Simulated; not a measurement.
## Electronic structure of TiSn₂ in real space

```
Ti Sn
1.0
     5.13692    0.00000    0.00000
    -2.56846    4.44870    0.00000
     0.00000    0.00000    8.74560
Ti Sn
2 4
Direct
  0.33333 0.66667 0.50000
  0.66667 0.33333 0.50000
  0.33333 0.66667 0.82488
  0.33333 0.66667 0.17512
  0.66667 0.33333 0.17512
  0.66667 0.33333 0.82488
```

Space group P6/mmm; a structure generated by program, which may or may not match a known phase; spin-polarised.

Level of theory: DFT PBE, scalar-relativistic, plane waves, PAW.

In a PAW calculation such maps are meaningful between the atoms, not at the nuclei.

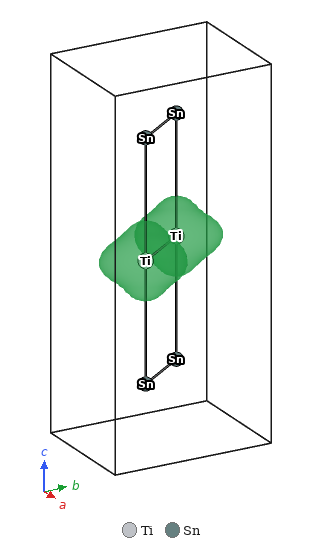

Figure 1. Isosurface of the spin density (up minus down) at +0.15 e/Å³ (green), seen slightly off an axis. Sticks mark near contacts.

Which atoms carry the moments, and with what signs?

Answer. The spin density sits on Ti: +1.6 μB (×2) in one cell of 6 atoms: parallel moments (a ferromagnetic arrangement) in this solution. The cell of the calculation (6 atoms) carries 4.5 μB of net spin moment.

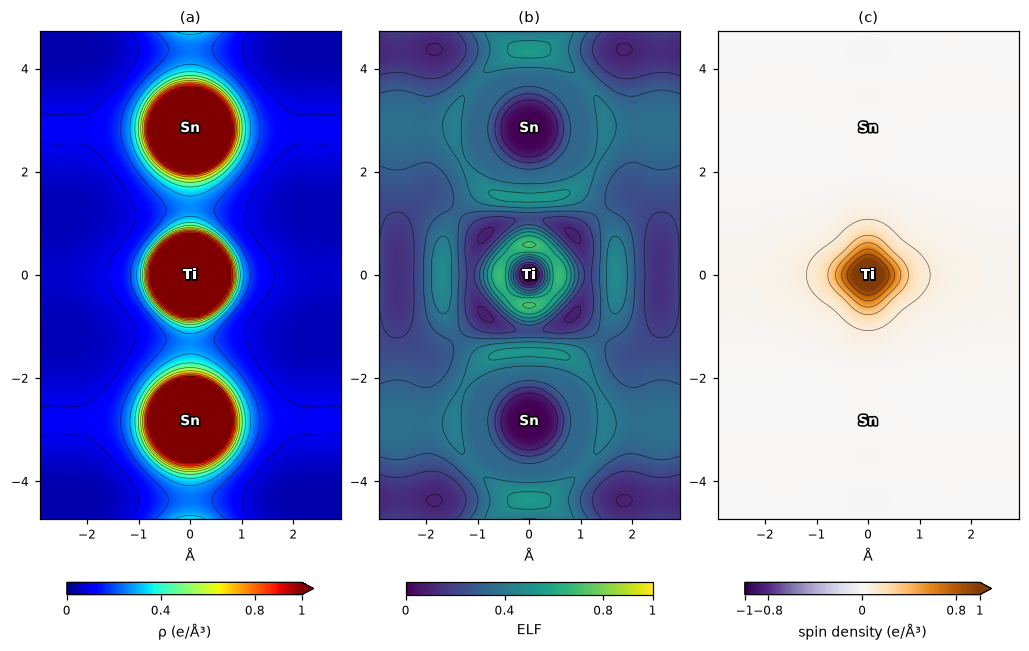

Figure 2. (a) valence electron density; (b) ELF; (c) spin density on the (010) plane of the conventional cell.

Describe what can be read from this map.

Answer. The plane passes through Ti and Sn nuclei.
Ti–Sn (2.84 Å): the density is about 0.27 e/Å³ at the midpoint; the ELF reaches about 0.50 near the midpoint.
Between the atoms the lowest density in this plane is 0.04 e/Å³.
The features right at Ti lie inside the PAW spheres, where the map follows smoothed inner orbitals and isn't to be read closely.

Metal or insulator at this level of theory?

Answer. It is metallic or semimetallic at this level of theory: no gap opens.

The PBE cell relaxation behind this (6 atoms in its input) took 27 min of wall time on one thread of Intel Xeon at 2.5 GHz (Skylake/Cascade Lake), with a peak memory of 1.2 GiB. Command: `dft run input.yaml --threads 1 --pin off --max-ram 2560MiB --backend cpu --events-out ev --progress --plain --runs-dir out`. The host was shared with other jobs. The program was a development build.
